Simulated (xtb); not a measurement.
**Molecular dynamics of BSiClF₄ (charge +1) (part 1 of 3)**

System: BSiClF₄, charge +1, multiplicity 2.
Method: GFN2-xTB (xtb 6.7.1).

The geometry was optimised with GFN2-xTB.

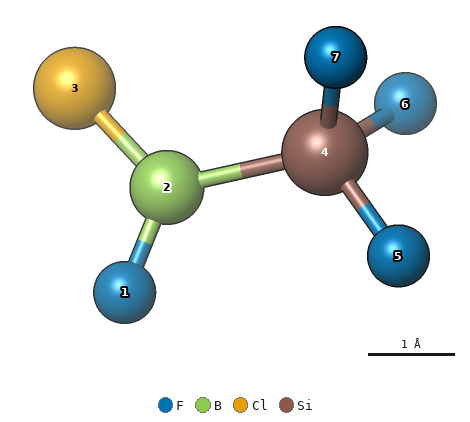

**Figure 1.** The structure as given in the input (ball-and-stick view, seen at a tilt; atoms are numbered from 1 in the order of the input).

Input (geo.gen)
```
7 C
 F B Cl Si
   1  1     -1.97020000      0.69632000      0.67208000
   2  2     -0.73850000      0.25658000      0.87263000
   3  3     -0.28720000      0.09364000      2.51005000
   4  4      0.44591000     -0.16475000     -0.63653000
   5  1     -0.14821000      0.04857000     -2.09644000
   6  1      1.79931000      0.67324000     -0.68380000
   7  1      0.96009000     -1.67160000     -0.68369000
```

File detailed.inp
```
$md
   temp=500
   time=0.3
   step=4
   dump=32
   hmass=4
   shake=1
$scc
   guess=goedecker
$end
```

Run on 1 thread of Intel Xeon (Granite Rapids), 176 GiB of memory available, shared host.

Command:
```bash
xtb -c 1 -u 1 --input detailed.inp --omd -- geo.gen | tee geo.out
```

Log
```
* xtb version 6.7.1
   ID    Z sym.   atoms
    1    9 F      1, 5-7
    2    5 B      2
    3   17 Cl     3
    4   14 Si     4

           -------------------------------------------------
          |                Calculation Setup                |
           -------------------------------------------------

          program call               : xtb -c 1 -u 1 --input detailed.inp --omd -- geo.gen
          coordinate file            : geo.gen
          omp threads                :                     1

           -------------------------------------------------
          |                 G F N 2 - x T B                 |
           -------------------------------------------------

      * Hamiltonian:
        H0-scaling (s, p, d)           1.850000    2.230000    2.230000
        zeta-weighting                 0.500000
      * Dispersion:
        s8                             2.700000
        a1                             0.520000
        a2                             5.000000
        s9                             5.000000
      * Repulsion:
        kExp                           1.500000    1.000000
        rExp                           1.000000
      * Coulomb:
        alpha                          2.000000
        third order                    shell-resolved
        anisotropic                    true
        a3                             3.000000
        a5                             4.000000
        cn-shift                       1.200000
        cn-exp                         4.000000
        max-rad                        5.000000

          ...................................................
          :                      SETUP                      :
          :.................................................:
          :  # basis functions                  40          :
          :  # atomic orbitals                  38          :
          :  # shells                           16          :
          :  # electrons                        41          :
          :  max. iterations                   250          :
          :  Hamiltonian                  GFN2-xTB          :
          :  restarted?                      false          :
          :  GBSA solvation                  false          :
          :  PC potential                    false          :
          :  electronic temp.          300.0000000     K    :
          :  accuracy                    1.0000000          :
          :  -> integral cutoff          0.2500000E+02      :
          :  -> integral neglect         0.1000000E-07      :
          :  -> SCF convergence          0.1000000E-05 Eh   :
          :  -> wf. convergence          0.1000000E-03 e    :
          :  Broyden damping             0.4000000          :
          :  net charge                          1          :
          :  unpaired electrons                  1          :
          ...................................................

 iter      E             dE          RMSdq      gap      omega  full diag
   1    -26.0911740 -0.260912E+02  0.101E+01    3.08       0.0  T
   2    -26.1473528 -0.561788E-01  0.601E+00    3.43       1.0  T
   3    -26.1417708  0.558197E-02  0.454E+00    2.94       1.0  T
   4    -26.1770985 -0.353277E-01  0.230E+00    3.71       1.0  T
   5    -26.1947639 -0.176654E-01  0.924E-01    3.56       1.0  T
   6    -26.1949096 -0.145695E-03  0.420E-01    3.59       1.0  T
   7    -26.1956160 -0.706387E-03  0.207E-01    3.57       1.0  T
   8    -26.1956639 -0.479236E-04  0.167E-01    3.57       1.0  T
   9    -26.1956923 -0.284011E-04  0.108E-01    3.58       1.0  T
  10    -26.1956866  0.572990E-05  0.858E-02    3.56       1.0  T
  11    -26.1957348 -0.482865E-04  0.324E-02    3.58       1.2  T
  12    -26.1957401 -0.528943E-05  0.968E-03    3.58       3.9  T
  13    -26.1957404 -0.314006E-06  0.130E-03    3.57      29.0  T
  14    -26.1957404  0.430557E-09  0.127E-03    3.57      29.9  T
  15    -26.1957405 -0.290479E-08  0.434E-04    3.57      87.1  T
  16    -26.1957405 -0.429313E-09  0.124E-04    3.57     305.7  T

   *** convergence criteria satisfied after 16 iterations ***

         #    Occupation            Energy/Eh            Energy/eV
      -------------------------------------------------------------
         1        2.0000           -1.3005224             -35.3890
       ...           ...                  ...                  ...
        15        2.0000           -0.7550297             -20.5454
        16        2.0000           -0.7430362             -20.2190
        17        2.0000           -0.7428599             -20.2142
        18        2.0000           -0.7421810             -20.1958
        19        2.0000           -0.7269540             -19.7814
        20        2.0000           -0.7218625             -19.6429
        21        1.0000           -0.6874459             -18.7064 (HOMO)
        22                         -0.5560970             -15.1322 (LUMO)
        23                         -0.4280680             -11.6483
        24                         -0.3819705             -10.3939
        25                         -0.3239879              -8.8162
        26                         -0.3014800              -8.2037
       ...                                ...                  ...
        38                          0.7447006              20.2643
      -------------------------------------------------------------
                  HL-Gap            0.1313489 Eh            3.5742 eV
             Fermi-level           -0.6632117 Eh          -18.0469 eV

 SCC (total)                   0 d,  0 h,  0 min,  0.006 sec
 SCC setup                      ...        0 min,  0.000 sec (  0.941%)
 Dispersion                     ...        0 min,  0.000 sec (  0.338%)
 classical contributions        ...        0 min,  0.000 sec (  0.159%)
 integral evaluation            ...        0 min,  0.001 sec ( 15.353%)
 iterations                     ...        0 min,  0.003 sec ( 56.060%)
 molecular gradient             ...        0 min,  0.001 sec ( 25.753%)
 printout                       ...        0 min,  0.000 sec (  1.301%)

         :::::::::::::::::::::::::::::::::::::::::::::::::::::
         ::                     SUMMARY                     ::
         :::::::::::::::::::::::::::::::::::::::::::::::::::::
         :: total energy             -26.124491430947 Eh    ::
         :: gradient norm              0.092368574522 Eh/a0 ::
         :: HOMO-LUMO gap              3.574186620712 eV    ::
         ::.................................................::
         :: SCC energy               -26.195737257979 Eh    ::
         :: -> isotropic ES            0.188938638320 Eh    ::
         :: -> anisotropic ES          0.003988017981 Eh    ::
         :: -> anisotropic XC         -0.009622021339 Eh    ::
         :: -> dispersion             -0.004346548058 Eh    ::
         :: repulsion energy           0.071245827032 Eh    ::
         :: add. restraining           0.000000000000 Eh    ::
         :: total charge               1.000000000064 e     ::
         :::::::::::::::::::::::::::::::::::::::::::::::::::::

      -----------------------------------------------------------
     |                   =====================                   |
     |                        A N C O P T                        |
     |                   =====================                   |
     |               Approximate Normal Coordinate               |
     |                Rational Function Optimizer                |
      -----------------------------------------------------------
      -----------------------------------------------------------
     |                   =====================                   |
     |                        A N C O P T                        |
     |                   =====================                   |
     |               Approximate Normal Coordinate               |
     |                Rational Function Optimizer                |
      -----------------------------------------------------------

          ...................................................
          :                      SETUP                      :
          :.................................................:
          :   optimization level             loose          :
          :   max. optcycles                   200          :
          :   ANC micro-cycles                  20          :
          :   degrees of freedom                15          :
          :.................................................:
          :   RF solver                   davidson          :
          :   write xtbopt.log                true          :
          :   linear?                        false          :
          :   energy convergence         0.5000000E-04 Eh   :
          :   grad. convergence          0.4000000E-02 Eh/α :
          :   maxmium RF displ.          1.0000000          :
          :   Hlow (freq-cutoff)         0.1000000E-01      :
          :   Hmax (freq-cutoff)         5.0000000          :
          :   S6 in model hess.         20.0000000          :
          ...................................................

generating ANC from exact Hessian ...
Using Lindh-Hessian (1995)
 Shifting diagonal of input Hessian by    3.6092369416187127E-003
 Lowest  eigenvalues of input Hessian
    0.000000    0.000000    0.000000    0.000000    0.000000    0.000000
    0.010000    0.020914    0.021257    0.057321    0.070265    0.071374
    0.194518    0.195750    0.214961    0.358797    1.107268    1.515237
 Highest eigenvalues
    0.358797    1.107268    1.515237    1.603021    1.894027    1.911206

........................................................................
.............................. CYCLE    1 ..............................
........................................................................

 iter      E             dE          RMSdq      gap      omega  full diag
   1    -26.1957405 -0.261957E+02  0.650E-05    3.57       0.0  T
   2    -26.1957405  0.113474E-10  0.661E-05    3.57     571.8  T
   3    -26.1957405 -0.261799E-10  0.194E-05    3.57    1952.8  T
     SCC iter.                  ...        0 min,  0.001 sec
     gradient                   ...        0 min,  0.002 sec
 * total energy  :   -26.1244914 Eh     change       -0.2007994E-10 Eh
   gradient norm :     0.0923693 Eh/α   predicted     0.0000000E+00 (-100.00%)
   displ. norm   :     0.1575460 α      lambda       -0.8329286E-02
   maximum displ.:     0.1066831 α      in ANC's #6, #10, #4, ...

........................................................................
.............................. CYCLE    2 ..............................
........................................................................

 iter      E             dE          RMSdq      gap      omega  full diag
   1    -26.2063203 -0.262063E+02  0.699E-01    3.58       0.0  T
   2    -26.2063197  0.543059E-06  0.462E-01    3.53       1.0  T
   3    -26.2066415 -0.321815E-03  0.325E-01    3.59       1.0  T
   4    -26.2068029 -0.161417E-03  0.118E-01    3.56       1.0  T
   5    -26.2068574 -0.544805E-04  0.419E-02    3.57       1.0  T
   6    -26.2068583 -0.870017E-06  0.144E-02    3.57       2.6  T
   7    -26.2068586 -0.303136E-06  0.880E-03    3.57       4.3  T
   8    -26.2068588 -0.183057E-06  0.571E-03    3.57       6.6  T
   9    -26.2068588 -0.471919E-07  0.199E-03    3.57      19.0  T
  10    -26.2068588 -0.107024E-07  0.457E-04    3.57      82.7  T
  11    -26.2068588 -0.152543E-09  0.139E-04    3.57     272.2  T
     SCC iter.                  ...        0 min,  0.002 sec
     gradient                   ...        0 min,  0.002 sec
 * total energy  :   -26.1313532 Eh     change       -0.6861815E-02 Eh
   gradient norm :     0.0623728 Eh/α   predicted    -0.4268011E-02 ( -37.80%)
   displ. norm   :     0.2849692 α      lambda       -0.1050808E-01
   maximum displ.:     0.1883151 α      in ANC's #6, #10, #4, ...

........................................................................
.............................. CYCLE    3 ..............................
........................................................................

 iter      E             dE          RMSdq      gap      omega  full diag
   1    -26.2221842 -0.262222E+02  0.126E+00    3.53       0.0  T
   2    -26.2226088 -0.424637E-03  0.771E-01    3.49       1.0  T
   3    -26.2224155  0.193305E-03  0.515E-01    3.58       1.0  T
   4    -26.2230489 -0.633432E-03  0.161E-01    3.52       1.0  T
   5    -26.2231296 -0.806625E-04  0.609E-02    3.53       1.0  T
   6    -26.2231307 -0.112037E-05  0.245E-02    3.53       1.5  T
   7    -26.2231317 -0.994563E-06  0.135E-02    3.53       2.8  T
   8    -26.2231322 -0.455181E-06  0.101E-02    3.53       3.8  T
   9    -26.2231323 -0.182695E-06  0.392E-03    3.54       9.6  T
  10    -26.2231324 -0.298010E-07  0.150E-03    3.54      25.2  T
  11    -26.2231324 -0.303016E-08  0.444E-04    3.54      85.1  T
  12    -26.2231324 -0.277488E-09  0.255E-04    3.54     148.5  T
     SCC iter.                  ...        0 min,  0.002 sec
     gradient                   ...        0 min,  0.001 sec
 * total energy  :   -26.1379035 Eh     change       -0.6550261E-02 Eh
   gradient norm :     0.0257031 Eh/α   predicted    -0.5680708E-02 ( -13.28%)
   displ. norm   :     0.1249224 α      lambda       -0.1718565E-02
   maximum displ.:     0.0815440 α      in ANC's #6, #10, #12, ...

........................................................................
.............................. CYCLE    4 ..............................
........................................................................

 iter      E             dE          RMSdq      gap      omega  full diag
   1    -26.2260534 -0.262261E+02  0.594E-01    3.47       0.0  T
   2    -26.2260886 -0.351903E-04  0.352E-01    3.48       1.0  T
   3    -26.2259945  0.940984E-04  0.148E-01    3.51       1.0  T
   4    -26.2261045 -0.110086E-03  0.419E-02    3.49       1.0  T
   5    -26.2261077 -0.317973E-05  0.195E-02    3.49       1.9  T
   6    -26.2261079 -0.134859E-06  0.151E-02    3.49       2.5  T
   7    -26.2261082 -0.350970E-06  0.678E-03    3.49       5.6  T
   8    -26.2261083 -0.117014E-06  0.561E-03    3.49       6.7  T
   9    -26.2261084 -0.534957E-07  0.236E-03    3.49      16.0  T
  10    -26.2261084 -0.816375E-08  0.591E-04    3.49      64.0  T
  11    -26.2261084 -0.479659E-09  0.128E-04    3.49     295.8  T
     SCC iter.                  ...        0 min,  0.002 sec
     gradient                   ...        0 min,  0.001 sec
 * total energy  :   -26.1390544 Eh     change       -0.1150856E-02 Eh
   gradient norm :     0.0149825 Eh/α   predicted    -0.8726927E-03 ( -24.17%)
   displ. norm   :     0.0624874 α      lambda       -0.5057559E-03
   maximum displ.:     0.0354307 α      in ANC's #10, #12, #9, ...

........................................................................
.............................. CYCLE    5 ..............................
........................................................................

 iter      E             dE          RMSdq      gap      omega  full diag
   1    -26.2268399 -0.262268E+02  0.329E-01    3.47       0.0  T
   2    -26.2268579 -0.179121E-04  0.192E-01    3.48       1.0  T
   3    -26.2268580 -0.141317E-06  0.394E-02    3.48       1.0  T
   4    -26.2268594 -0.142395E-05  0.197E-02    3.49       1.9  T
   5    -26.2268612 -0.179445E-05  0.117E-02    3.48       3.2  T
   6    -26.2268613 -0.104589E-06  0.892E-03    3.48       4.2  T
   7    -26.2268615 -0.141279E-06  0.508E-03    3.48       7.4  T
   8    -26.2268615 -0.719787E-07  0.395E-03    3.48       9.6  T
   9    -26.2268615 -0.204434E-07  0.494E-04    3.48      76.5  T
  10    -26.2268616 -0.337948E-09  0.226E-04    3.48     167.3  T
     SCC iter.                  ...        0 min,  0.002 sec
     gradient                   ...        0 min,  0.001 sec
 * total energy  :   -26.1393710 Eh     change       -0.3166519E-03 Eh
   gradient norm :     0.0071274 Eh/α   predicted    -0.2538644E-03 ( -19.83%)
   displ. norm   :     0.0341315 α      lambda       -0.1331576E-03
   maximum displ.:     0.0208253 α      in ANC's #9, #2, #12, ...

........................................................................
.............................. CYCLE    6 ..............................
........................................................................

 iter      E             dE          RMSdq      gap      omega  full diag
   1    -26.2271530 -0.262272E+02  0.107E-01    3.49       0.0  T
   2    -26.2271575 -0.444698E-05  0.642E-02    3.49       1.0  T
   3    -26.2271569  0.600299E-06  0.264E-02    3.49       1.4  T
   4    -26.2271572 -0.365570E-06  0.176E-02    3.50       2.1  T
   5    -26.2271584 -0.114384E-05  0.581E-03    3.49       6.5  T
   6    -26.2271584 -0.243381E-07  0.445E-03    3.49       8.5  T
   7    -26.2271584 -0.455462E-07  0.296E-03    3.49      12.8  T
   8    -26.2271585 -0.238773E-07  0.762E-04    3.49      49.6  T
   9    -26.2271585 -0.105127E-08  0.437E-04    3.49      86.6  T
     SCC iter.                  ...        0 min,  0.002 sec
     gradient                   ...        0 min,  0.001 sec
 * total energy  :   -26.1394640 Eh     change       -0.9302877E-04 Eh
   gradient norm :     0.0041423 Eh/α   predicted    -0.6665631E-04 ( -28.35%)
   displ. norm   :     0.0346092 α      lambda       -0.6447563E-04
   maximum displ.:     0.0232646 α      in ANC's #2, #9, #6, ...
```

Run time: the xtb run behind this (7 atoms in its input) took 0.39 s on one thread of Intel Xeon 6975P-C (Granite Rapids). The machine was shared with other jobs.
